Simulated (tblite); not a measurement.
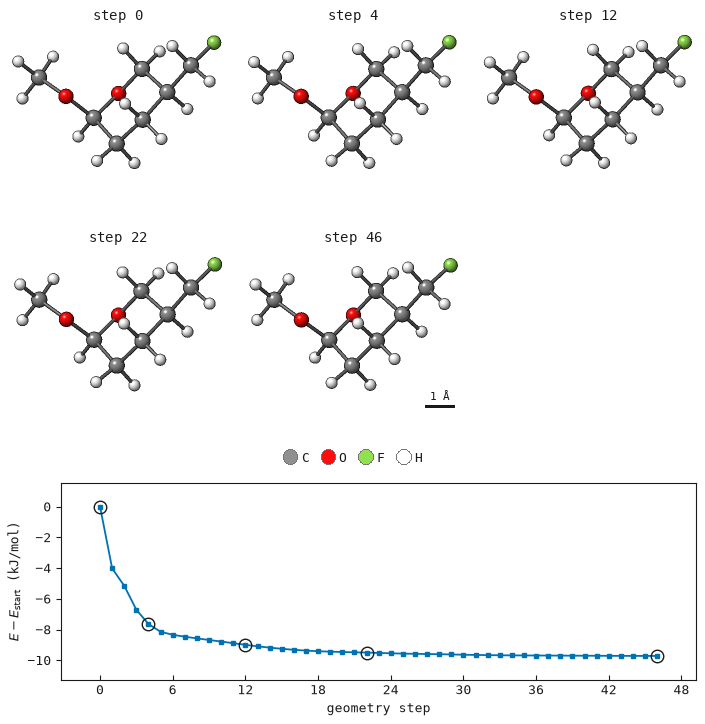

Frames of a relaxation of C₇H₁₃FO₂, marked on the history of the run. Style: ball-and-stick. Shown at a tilt.

These are results of GFN2-xTB geometry optimisation, gas phase (tblite), not measurements. 

**What happens along the run?**

The atom that moves furthest after the best rigid fit is an H atom (0.13 Å). Largest moves by element: H 0.13 Å, F 0.06 Å, O 0.06 Å, C 0.05 Å. Some distances before and after: C–H 1.108 → 1.088 Å, C–O 1.424 → 1.404 Å, C–O 1.433 → 1.416 Å, C–C 1.515 → 1.532 Å. Among the angles between lasting bonds that change: H–C–H 106.2° → 109.3°, O–C–H 107.2° → 104.0°, O–C–H 109.1° → 106.3°. The energy falls by 9.72 kJ/mol in 46 geometry steps. From step 0 to 4: an H atom moves most (0.05 Å), energy −7.64 kJ/mol. From step 4 to 12: an H atom moves most (0.04 Å), energy −1.35 kJ/mol. From step 12 to 22: an H atom moves most (0.06 Å), energy −0.51 kJ/mol. From step 22 to 46: an H atom moves most (0.04 Å), energy −0.22 kJ/mol.

The GFN2-xTB geometry optimisation behind this (23 atoms in its input) took 0.3 s (wall time) on one thread of Arm Neoverse V2, with a peak memory of 0.18 GiB. The host was shared with other jobs.
